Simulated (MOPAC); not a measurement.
## Property calculation, with input and output: B2SiH6O

System: B2SiH6O, SMILES B[SiH](B)O.
Method: AM1, closed shell, COSMO solvent acetonitrile (MOPAC 23.2.5).

The geometry was optimised with AM1.

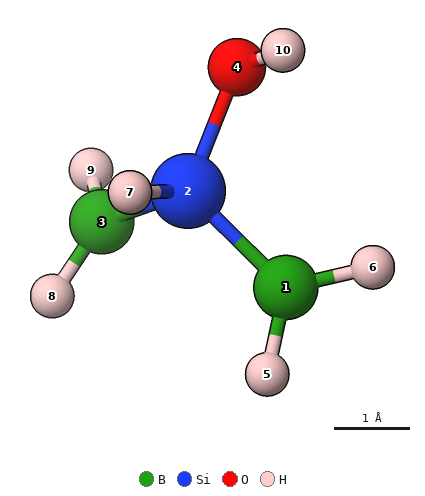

*The structure (ball-and-stick view, seen at a tilt; atoms are numbered from 1 in the order of the input).*

### Input (b2h6osi.mop)
```
AM1 ESP EPS=35.7 1SCF MULLIK PRTINT AUX(PRECISION=6) THREADS=1
job B2H6OSi
B[SiH](B)O
B     -1.377146 +1     0.825301 +1    -0.029056 +1
Si     0.138663 +1    -0.168567 +1    -0.379737 +1
B      0.672994 +1    -1.135217 +1     1.104293 +1
O      1.512277 +1     0.809585 +1    -0.986547 +1
H     -2.368035 +1     0.350584 +1     0.430655 +1
H     -1.443451 +1     1.991633 +1    -0.264708 +1
H     -0.243174 +1    -1.126102 +1    -1.424670 +1
H     -0.029708 +1    -1.961367 +1     1.597661 +1
H      1.728568 +1    -0.988271 +1     1.635176 +1
H      1.252653 +1     1.333384 +1    -1.738889 +1
```

Launch command:
```bash
mopac b2h6osi.mop
```

### Output
```
MOPAC v23.2.5
AM1 CALCULATION RESULTS

 *  AM1        - The AM1 Hamiltonian to be used
 *  ESP        - ELECTROSTATIC POTENTIAL CALCULATION
 *  EPS=35.7   - USE COSMO IMPLICIT SOLVATION MODEL
 *  1SCF       - DO 1 SCF AND THEN STOP
 *  THREADS=1  - MULTI-THREADING NOT USED
 *  PRTINT     - INTERATOMIC DISTANCES TO BE PRINTED
 *  AUX        - OUTPUT AUXILIARY INFORMATION
 *  MULLIK     - THE MULLIKEN ANALYSIS TO BE PERFORMED
AM1 ESP EPS=35.7 1SCF MULLIK PRTINT AUX(PRECISION=6) THREADS=1
 job B2H6OSi
 B[SiH](B)O
   ATOM   CHEMICAL          X               Y               Z
  NUMBER   SYMBOL      (ANGSTROMS)     (ANGSTROMS)     (ANGSTROMS)

     1       B         -1.37714600  *   0.82530100  *  -0.02905600  *
     2      Si          0.13866300  *  -0.16856700  *  -0.37973700  *
     3       B          0.67299400  *  -1.13521700  *   1.10429300  *
     4       O          1.51227700  *   0.80958500  *  -0.98654700  *
     5       H         -2.36803500  *   0.35058400  *   0.43065500  *
     6       H         -1.44345100  *   1.99163300  *  -0.26470800  *
     7       H         -0.24317400  *  -1.12610200  *  -1.42467000  *
     8       H         -0.02970800  *  -1.96136700  *   1.59766100  *
     9       H          1.72856800  *  -0.98827100  *   1.63517600  *
    10       H          1.25265300  *   1.33338400  *  -1.73888900  *

          CARTESIAN COORDINATES

    NO.       ATOM           X           Y           Z

     1         B         -1.3771      0.8253     -0.0291
     2        Si          0.1387     -0.1686     -0.3797
     3         B          0.6730     -1.1352      1.1043
     4         O          1.5123      0.8096     -0.9865
     5         H         -2.3680      0.3506      0.4307
     6         H         -1.4435      1.9916     -0.2647
     7         H         -0.2432     -1.1261     -1.4247
     8         H         -0.0297     -1.9614      1.5977
     9         H          1.7286     -0.9883      1.6352
    10         H          1.2527      1.3334     -1.7389

           Empirical Formula: H6 O B2 Si  =    10 atoms

      MOLECULAR POINT GROUP   :   C1

      RHF CALCULATION, NO. OF DOUBLY OCCUPIED LEVELS = 11

            INTERATOMIC DISTANCES

                  B  1      Si  2       B  3       O  4       H  5       H  6
 ------------------------------------------------------------------------------
     B    1   0.000000
    Si    2   1.846193   0.000000
     B    3   3.054699   1.849937   0.000000
     O    4   3.043978   1.792154   2.976283   0.000000
     H    5   1.191030   2.685105   3.450978   4.156437   0.000000
     H    6   1.191746   2.680071   4.016304   3.264141   2.007841   0.000000
     H    7   2.653602   1.467841   2.689814   2.649612   3.184002   3.536446
     H    8   3.496758   2.674431   1.191523   4.090724   3.489240   4.592744
     H    9   3.962849   2.694362   1.190658   3.186299   4.474993   4.748799
     H   10   3.177660   2.311736   3.809682   0.952779   4.333843   3.142527

                  H  7       H  8       H  9       H 10
 ------------------------------------------------------
     H    7   0.000000
     H    8   3.142884   0.000000
     H    9   3.642722   2.009940   0.000000
     H   10   2.895739   4.861317   4.123214   0.000000

 -------------------------------------------------------------------------------
 AM1 ESP EPS=35.7 1SCF MULLIK PRTINT AUX(PRECISION=6) THREADS=1
 job B2H6OSi
 B[SiH](B)O

     1SCF WAS SPECIFIED, SO BFGS WAS NOT USED
     SCF FIELD WAS ACHIEVED

                              AM1 CALCULATION

          FINAL HEAT OF FORMATION =        -17.06109 KCAL/MOL =     -71.38359 KJ/MOL
          VAN DER WAALS AREA      =        121.51 SQUARE ANGSTROMS

          DIELECTRIC ENERGY       =         -0.29008 EV
          COSMO AREA              =        121.51 SQUARE ANGSTROMS
          COSMO VOLUME            =        110.50 CUBIC ANGSTROMS

          IONIZATION POTENTIAL    =         10.274716 EV
          HOMO LUMO ENERGIES (EV) =        -10.275  0.167
          NO. OF FILLED LEVELS    =         11
          MOLECULAR WEIGHT        =         71.7523         POINT GROUP:  C1

          MOLECULAR DIMENSIONS (Angstroms)

            Atom       Atom       Distance
            H    10    H     8     4.86132
            H     5    H     9     4.42702
            H     7    H     6     2.99612

          SCF CALCULATIONS        =          2

          WALL-CLOCK TIME         =      0.008 SECONDS
          COMPUTATION TIME        =      0.009 SECONDS

   ATOM   CHEMICAL          X               Y               Z
  NUMBER   SYMBOL      (ANGSTROMS)     (ANGSTROMS)     (ANGSTROMS)

     1       B         -1.37714600  *   0.82530100  *  -0.02905600  *
     2      Si          0.13866300  *  -0.16856700  *  -0.37973700  *
     3       B          0.67299400  *  -1.13521700  *   1.10429300  *
     4       O          1.51227700  *   0.80958500  *  -0.98654700  *
     5       H         -2.36803500  *   0.35058400  *   0.43065500  *
     6       H         -1.44345100  *   1.99163300  *  -0.26470800  *
     7       H         -0.24317400  *  -1.12610200  *  -1.42467000  *
     8       H         -0.02970800  *  -1.96136700  *   1.59766100  *
     9       H          1.72856800  *  -0.98827100  *   1.63517600  *
    10       H          1.25265300  *   1.33338400  *  -1.73888900  *

                             CARTESIAN COORDINATES

   1    B       -1.377146000     0.825301000    -0.029056000
   2   Si        0.138663000    -0.168567000    -0.379737000
   3    B        0.672994000    -1.135217000     1.104293000
   4    O        1.512277000     0.809585000    -0.986547000
   5    H       -2.368035000     0.350584000     0.430655000
   6    H       -1.443451000     1.991633000    -0.264708000
   7    H       -0.243174000    -1.126102000    -1.424670000
   8    H       -0.029708000    -1.961367000     1.597661000
   9    H        1.728568000    -0.988271000     1.635176000
  10    H        1.252653000     1.333384000    -1.738889000

            INTERATOMIC DISTANCES

                  B  1      Si  2       B  3       O  4       H  5       H  6
 ------------------------------------------------------------------------------
     B    1   0.000000
    Si    2   1.846193   0.000000
     B    3   3.054699   1.849937   0.000000
     O    4   3.043978   1.792154   2.976283   0.000000
     H    5   1.191030   2.685105   3.450978   4.156437   0.000000
     H    6   1.191746   2.680071   4.016304   3.264141   2.007841   0.000000
     H    7   2.653602   1.467841   2.689814   2.649612   3.184002   3.536446
     H    8   3.496758   2.674431   1.191523   4.090724   3.489240   4.592744
     H    9   3.962849   2.694362   1.190658   3.186299   4.474993   4.748799
     H   10   3.177660   2.311736   3.809682   0.952779   4.333843   3.142527

                  H  7       H  8       H  9       H 10
 ------------------------------------------------------
     H    7   0.000000
     H    8   3.142884   0.000000
     H    9   3.642722   2.009940   0.000000
     H   10   2.895739   4.861317   4.123214   0.000000

           Empirical Formula: H6 O B2 Si  =    10 atoms

      MOLECULAR POINT GROUP   :   C1

                  EIGENVALUES
 -35.46070 -22.56582 -21.72557 -17.44093 -15.13213 -13.72300 -12.88921 -11.92953
 -11.63678 -10.95128 -10.27472   0.16732   0.55889   1.08013   1.54635   1.61844
   2.14314   4.45524   4.49906   5.15373   5.22342   5.96836

              NET ATOMIC CHARGES AND DIPOLE CONTRIBUTIONS

  ATOM NO.   TYPE          CHARGE      No. of ELECS.   s-Pop       p-Pop
    1          B           0.058070        2.9419     1.32838     1.61355
    2         Si           0.816072        3.1839     0.87249     2.31144
    3          B           0.085535        2.9145     1.32037     1.59410
    4          O          -0.617005        6.6170     1.86243     4.75458
    5          H          -0.098079        1.0981     1.09808
    6          H          -0.103706        1.1037     1.10371
    7          H          -0.179620        1.1796     1.17962
    8          H          -0.095348        1.0953     1.09535
    9          H          -0.101350        1.1013     1.10135
   10          H           0.235431        0.7646     0.76457
 DIPOLE           X         Y         Z       TOTAL
 POINT-CHG.    -1.413    -0.595    -0.455     1.599
 HYBRID        -0.379     0.376    -0.308     0.617
 SUM           -1.792    -0.219    -0.763     1.960

          ATOMIC ORBITAL ELECTRON POPULATIONS

     Atom    s        px        py        pz
    1  B   1.32838   0.72099   0.75054   0.14202
    2 Si   0.87249   0.70994   0.76890   0.83260
    3  B   1.32037   0.65525   0.41726   0.52159
    4  O   1.86243   1.56472   1.66339   1.52647
    5  H   1.09808
    6  H   1.10371
    7  H   1.17962
    8  H   1.09535
    9  H   1.10135
   10  H   0.76457

           MULLIKEN POPULATION ANALYSIS

        MULLIKEN POPULATIONS AND CHARGES

      NO.  ATOM   POPULATION      CHARGE
        1    B     3.014831     -0.014831
        2   Si     2.913613      1.086387
        3    B     2.979747      0.020253
        4    O     6.681493     -0.681493
        5    H     1.107850     -0.107850
        6    H     1.113552     -0.113552
        7    H     1.241225     -0.241225
        8    H     1.104722     -0.104722
        9    H     1.111141     -0.111141
       10    H     0.731826      0.268174

NAICAS DUMPED:  10.00 PERCENT COMPLETE
NAICAS DUMPED:  20.00 PERCENT COMPLETE
NAICAS DUMPED:  30.00 PERCENT COMPLETE
NAICAS DUMPED:  40.00 PERCENT COMPLETE
NAICAS DUMPED:  50.00 PERCENT COMPLETE
NAICAS DUMPED:  60.00 PERCENT COMPLETE
NAICAS DUMPED:  70.00 PERCENT COMPLETE
NAICAS DUMPED:  80.00 PERCENT COMPLETE
NAICAS DUMPED:  90.00 PERCENT COMPLETE
NAICAS DUMPED: 100.00 PERCENT COMPLETE

            ELECTROSTATIC POTENTIAL CHARGES

               ATOM NO.    TYPE    CHARGE
                    1          B     0.2312
                    2         Si     0.8913
                    3          B     0.2688
                    4          O    -0.6728
                    5          H    -0.1800
                    6          H    -0.1642
                    7          H    -0.3242
                    8          H    -0.1913
                    9          H    -0.1539
                   10          H     0.2950

            THE NUMBER OF POINTS IS:       683
            THE RMS DEVIATION IS:       1.4520
            THE RRMS DEVIATION IS:      0.1506

     DIPOLE MOMENT EVALUATED FROM THE POINT CHARGES

             X        Y        Z       TOTAL
          -0.8654   0.4142  -0.1300   0.9682

         TIME TO CALCULATE ESP:    0.04 SECONDS

 *                    *
 * JOB ENDED NORMALLY *
 *                    *

 TOTAL JOB TIME:             0.05 SECONDS

 == MOPAC DONE ==
```

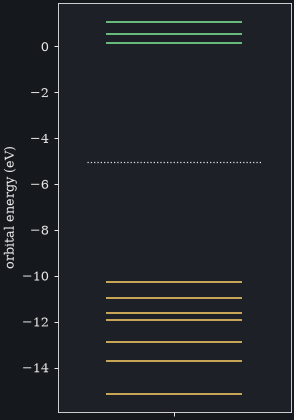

*Orbital energies near the frontier; the dotted line parts filled from empty levels, and levels within 0.02 eV of each other stand side by side.*

Highest filled −10.27 eV, lowest empty 0.17 eV, 10.44 eV apart.

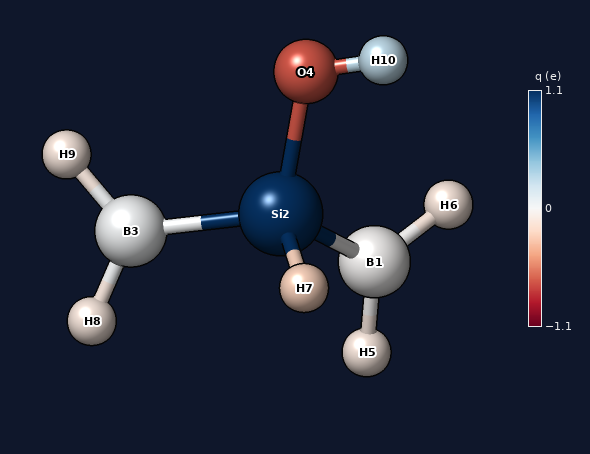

*Mulliken charges, as the colour of each atom (ball-and-stick view, seen at a tilt; atoms are numbered from 1 in the order of the input).*

By element: B −0.01 to +0.02, Si +1.09, O −0.68 and H −0.24 to +0.27 e.

### Results in brief

| quantity | value |
| --- | --- |
| outcome | converged |
| heat of formation | −17.06 kcal/mol |
| basis functions | 22 |
| HOMO | −10.28 eV |
| LUMO | 0.17 eV |
| dipole moment | 1.96 D |
| hardware | 1 thread of Arm Neoverse V1, 24 GiB of memory available, shared host |
| peak memory | 0.12 GiB |

### Notes

MOPAC's energies along a path are heats of formation.
